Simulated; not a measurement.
Atomic calculation, with input and output: Pa

System: the neutral protactinium atom in the configuration [Rn] 5f2 6d1 7s2 (high spin). It sits in a hard spherical wall of radius 20 bohr.
Method: scalar-relativistic Kohn-Sham, PBE, spin-polarised, spherical densities, finite nucleus (the in-house radial solver).

**The program's output**
```
1s      1   1.0000       -4148.57048874
2s      1   1.0000        -772.52488901
2p      1   3.0000        -644.63563729
3s      1   1.0000        -194.30315418
3p      1   3.0000        -158.67676388
3d      1   5.0000        -127.13242682
4s      1   1.0000         -49.13166542
4p      1   3.0000         -37.48092843
4d      1   5.0000         -25.54071657
4f      1   7.0000         -12.82032143
5s      1   1.0000         -10.81664675
5p      1   3.0000          -7.24549108
5d      1   5.0000          -3.43434779
5f      1   2.0000          -0.10311619
6s      1   1.0000          -1.69311195
6p      1   3.0000          -0.84037441
6d      1   1.0000          -0.09880296
7s      1   1.0000          -0.16094318
7p      1   0.0000          -0.04667552
6f      1   0.0000           0.04627929
7d      1   0.0000           0.02283459
1s      2   1.0000       -4148.57055441
2s      2   1.0000        -772.52442255
2p      2   3.0000        -644.63525212
3s      2   1.0000        -194.29757941
3p      2   3.0000        -158.67097378
3d      2   5.0000        -127.12780953
4s      2   1.0000         -49.12769984
4p      2   3.0000         -37.47762361
4d      2   5.0000         -25.53711800
4f      2   7.0000         -12.81470401
5s      2   1.0000         -10.79684765
5p      2   3.0000          -7.21868411
5d      2   5.0000          -3.39909799
5f      2   0.0000          -0.05964759
6s      2   1.0000          -1.64651608
6p      2   3.0000          -0.79618597
6d      2   0.0000          -0.06919138
7s      2   1.0000          -0.13973112
7p      2   0.0000          -0.03650615
6f      2   0.0000           0.04723260
7d      2   0.0000           0.02535844
Etot -27190.617057483345
Ekin 31795.25332111194
Encl -68669.08065104585
Eh 10145.719850107274
Exc -462.50957765671495
err 1.2944397998981509e-08
it 15
```

**Orbitals**

```
orbital  occupation  energy (eV)  ⟨r⟩ (bohr)  outer maximum (bohr)
1s down           1    −112888.4     0.01388               0.00829
  1s up           1    −112888.4     0.01388               0.00829
  2s up           1     −21021.5     0.05827                0.0491
2s down           1     −21021.5     0.05827                0.0491
  2p up           3     −17541.4     0.05412                0.0418
2p down           3     −17541.4     0.05412                0.0418
  3s up           1      −5287.3      0.1503                 0.139
3s down           1      −5287.1      0.1503                 0.139
  3p up           3      −4317.8      0.1543                 0.141
3p down           3      −4317.7      0.1543                 0.141
  3d up           5      −3459.4      0.1403                 0.116
3d down           5      −3459.3      0.1403                 0.116
  4s up           1      −1336.9      0.3260                 0.310
4s down           1      −1336.8      0.3260                 0.310
  4p up           3      −1019.9      0.3506                 0.330
4p down           3      −1019.8      0.3506                 0.330
  4d up           5     −694.998      0.3642                 0.334
4d down           5     −694.900      0.3642                 0.334
  4f up           7     −348.859      0.3622                 0.291
4f down           7     −348.706      0.3622                 0.291
  5s up           1     −294.336      0.6826                 0.647
5s down           1     −293.797      0.6820                 0.646
  5p up           3     −197.160      0.7684                 0.718
5p down           3     −196.430      0.7675                 0.718
  5d up           5      −93.453      0.9074                 0.816
5d down           5      −92.494      0.9058                 0.814
  6s up           1      −46.072       1.510                  1.38
6s down           1      −44.804       1.511                  1.38
  6p up           3      −22.868       1.862                  1.65
6p down           3      −21.665       1.868                  1.65
  7s up           1       −4.379       4.084                  3.53
7s down           1       −3.802       4.229                  3.61
  5f up           2       −2.806       1.604                  1.11
  6d up           1       −2.689       3.260                  2.45
6d down           0       −1.883       3.481                  2.50
5f down           0       −1.623       1.638                  1.11
  7p up           0       −1.270       6.007                  4.95
7p down           0       −0.993       6.375                  5.18
  7d up           0        0.621       11.15                  10.9
7d down           0        0.690       11.42                  11.4
  6f up           0        1.259       12.35                  12.8
6f down           0        1.285       12.48                  12.9
```

**Slater integrals of the outer shells (hartree)**

```csv
integral,value
"F0(6d,6d)",0.2793
"F2(6d,6d)",0.1423
"F4(6d,6d)",0.0928
"F0(6d,5f)",0.3472
"F2(6d,5f)",0.1188
"F4(6d,5f)",0.0653
"G1(6d,5f)",0.0876
"G3(6d,5f)",0.0601
"G5(6d,5f)",0.0438
"F0(6d,7s)",0.2417
"G2(6d,7s)",0.0965
"F0(6d,6p)",0.3407
"F2(6d,6p)",0.1486
"G1(6d,6p)",0.1524
```

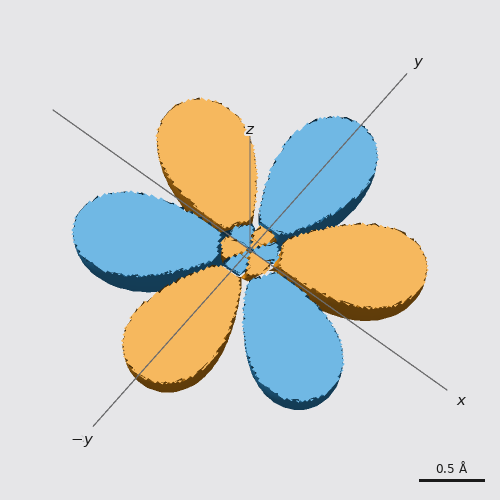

**Figure 1.** The 5f(y(3x²−y²)) orbital of down spin. The surface of constant |ψ| that holds about 80 % of the electron is drawn, orange where ψ is positive and blue where it is negative, with the half in front of the xy plane cut away and the cut face painted. The radial function comes from the spherical calculation and is multiplied by a real spherical harmonic; the overall sign is chosen so that the largest lobe of P(r) is positive; at the scalar-relativistic level it is the large component. It has three nodal planes that hold the z axis and 1 radial node, at r = 0.449 bohr. The outermost maximum of P² lies at 1.11 bohr, ⟨r⟩ = 1.64 bohr, 90 % of the charge lies within 2.75 bohr, and the eigenvalue is −1.62 eV (the orbital is empty).

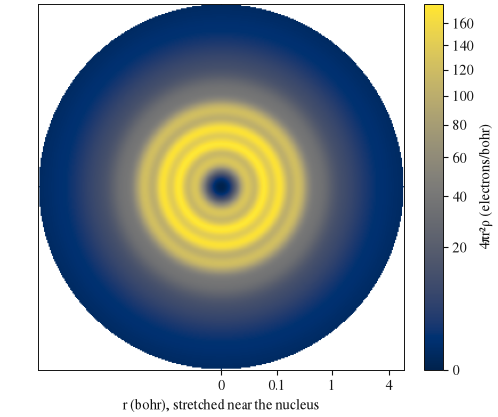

**Figure 2.** The radial density 4πr²ρ as a disc about the nucleus, with the radius drawn as r to the power 0.3. There are 4 maxima, at r = 0.00881, 0.0429, 0.120 and 0.298 bohr, parted by minima at 0.0175, 0.0758 and 0.213 bohr, inside which lie 1.8, 10.8 and 30.1 electrons. The configuration has 7 principal shells, so not every shell has a maximum of its own.

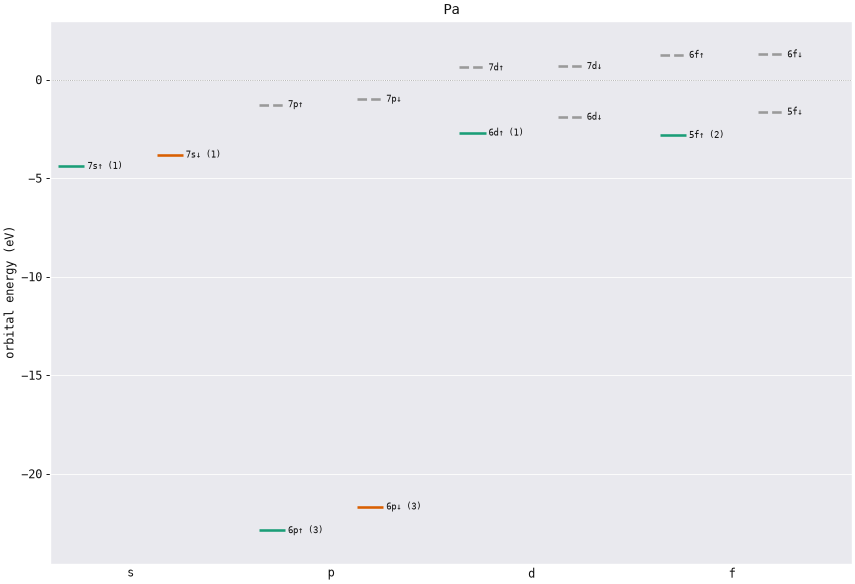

**Figure 3.** The outer levels are drawn by angular momentum (occupations in brackets, up spins at the left of each column and down spins at the right, empty levels dashed). The highest occupied level is 6d up at −2.69 eV. From the top down the occupied levels run 6d up (−2.69 eV), 5f up (−2.81 eV), 7s down (−3.80 eV), 7s up (−4.38 eV), 6p down (−21.7 eV), 6p up (−22.9 eV). The lowest empty level drawn is 6d down at −1.88 eV. The largest exchange splitting (down less up) among the shells drawn in both spins is that of 6p, 1.20 eV.

**Input**
```
Z 91
configuration [Rn] 5f2 6d1 7s2 7p0 6f0 7d0
relativity scalar-relativistic
functional pbe,pbe
spin polarised
nucleus finite rms 5.6995 fm
wall 20 bohr
c 137.035999084
```

Energies in input and log are in hartree, lengths in bohr (the nuclear radius in fm).

**Summary**

| quantity | value |
| --- | --- |
| outcome | converged |
| total energy | −27190.6171 hartree |
| kinetic energy | 31795.2533 hartree |
| electron–nucleus energy | −68669.0807 hartree |
| Hartree energy | 10145.7199 hartree |
| exchange–correlation energy | −462.509578 hartree |
| radius at density 0.001 e/bohr³ | 5.41 bohr |
| pressure on the wall | 7.08×10⁻⁷ GPa |
| SCF iterations | 15 |
| hardware | 1 CPU thread, shared host |

Timing: the run behind this took 0.36 s on one thread (processor not recorded).
